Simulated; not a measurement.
## Electronic structure of C₆H₄HfO (SMILES C#[C][Hf]([OH])([C]#C)[C]#C) in real space

| atom | x (Å) | y (Å) | z (Å) |
| --- | --- | --- | --- |
| C | -2.6063 | 1.8607 | 0.6763 |
| C | -1.7144 | 1.1490 | 0.2579 |
| Hf | -0.0785 | -0.1232 | -0.4282 |
| O | -0.4060 | -0.6357 | -2.2154 |
| C | 1.8060 | 0.9750 | -0.3374 |
| C | 2.8497 | 1.5911 | -0.2463 |
| C | 0.0431 | -1.9140 | 0.8142 |
| C | 0.1175 | -2.8870 | 1.5388 |
| H | -3.3887 | 2.4858 | 1.0453 |
| H | -0.5715 | -0.8935 | -3.1169 |
| H | 3.7660 | 2.1322 | -0.1646 |
| H | 0.1831 | -3.7404 | 2.1763 |

Geometry: PBE0-D4/def2-TZVP; core potentials replace the inner electrons of Hf.

Method: RKS PBE0-D4/def2-TZVPP.

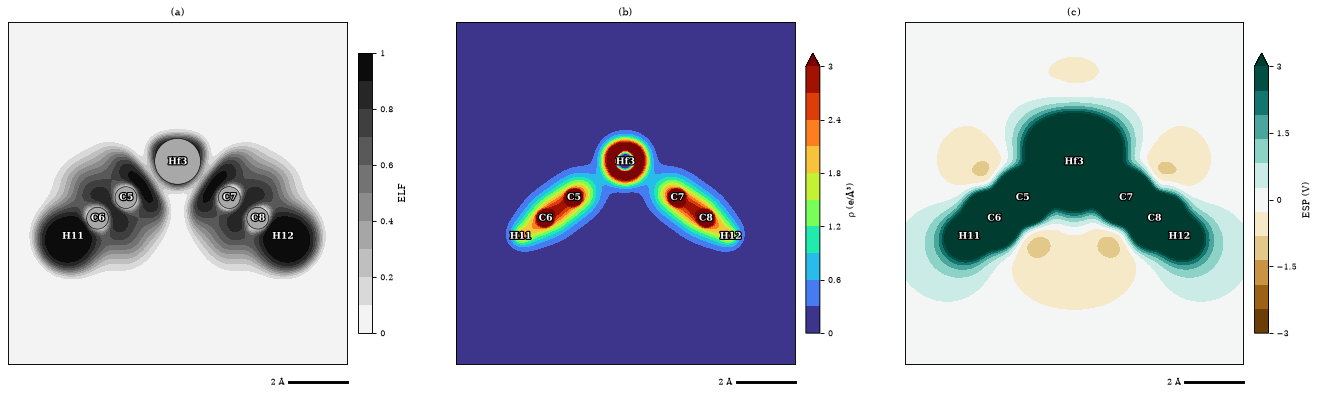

Figure 1. (a) ELF; (b) electron density; (c) electrostatic potential on the plane of atoms C5, Hf3 and C7. Grey discs cover the atomic cores in the ELF map.

Q: What do the fields say about this system?

A:
- The section cuts through Hf, C and H sites.
- C–C (1.22 Å): ρ is about 2.9 e/Å³ halfway; the ELF peaks at about 0.85 between the atoms (a short, multiple covalent bond).
- C–Hf (2.18 Å): ρ at the midpoint is about 0.66 e/Å³; the ELF peaks at about 0.95 in the valence shell of C, 0.7 Å from its nucleus, and is about 0.35 at the midpoint.
- C–H (1.07 Å): ρ is about 2.1 e/Å³ halfway; the ELF climbs to about 1 towards the hydrogen, as it does in any bond to H: an ordinary covalent bond to hydrogen.
- In this plane, outside the dense part of the molecule, the potential is most negative (−1.0 V) near C5 and C7.

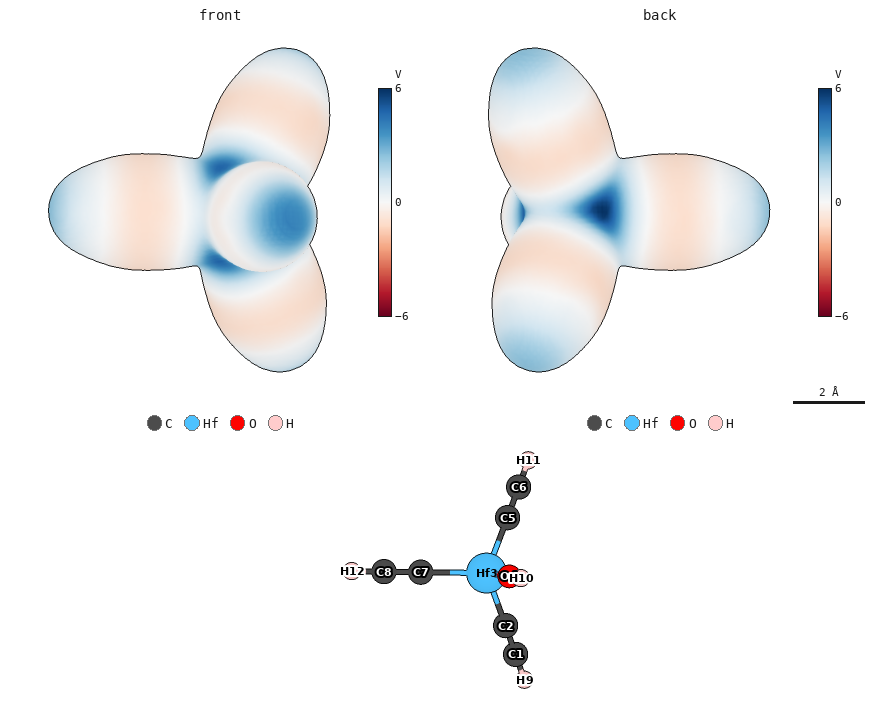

Figure 2. The molecular electrostatic potential painted on the density surface at 0.004 e/bohr³, seen from the front and from behind; red is negative and blue positive. The bare structure is drawn below in the same view.

Q: Which sites attract a positive test charge, and which a negative one?

A: A positive charge is drawn to the negative regions and a negative charge to the positive ones. The most negative region (about −1.0 V) lies over the C atoms, the most positive (about +5.1 V) over Hf3.

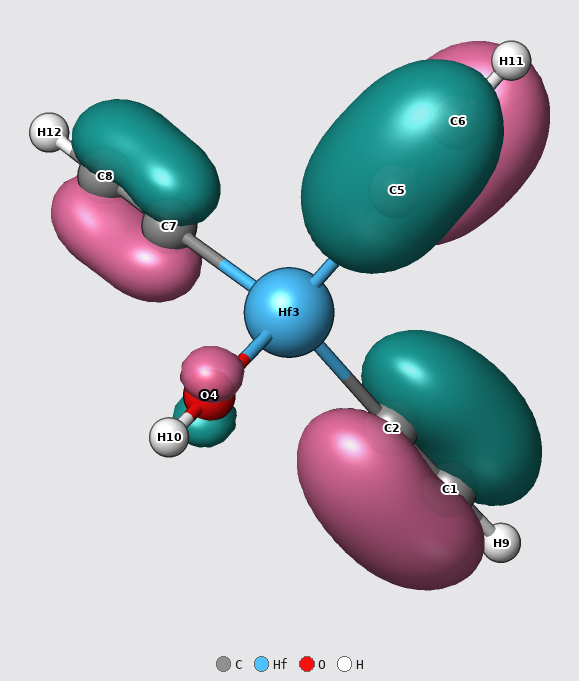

Figure 3. The HOMO−1 at ±0.1 Å⁻³ᐟ² (teal and pink are the two phases), seen at an oblique angle.

Q: Where does this orbital lie, and at what energy?

A: It lies mainly on C1 (about 20 %), C6 (about 20 %), C2 (about 20 %) and C5 (about 20 %). It is one of a degenerate set, so its orientation is arbitrary. Its energy is −8.07 eV.

Time and hardware: the PBE0-D4/def2-TZVPP single point behind this (12 atoms in its input) took 6 s of wall time on 4 threads of Arm Neoverse V2. The command was `dft run in.yaml --threads 4 --pin off --events-out ev --progress --plain --max-ram 11315MiB`. The host was shared, and the program was a development build.
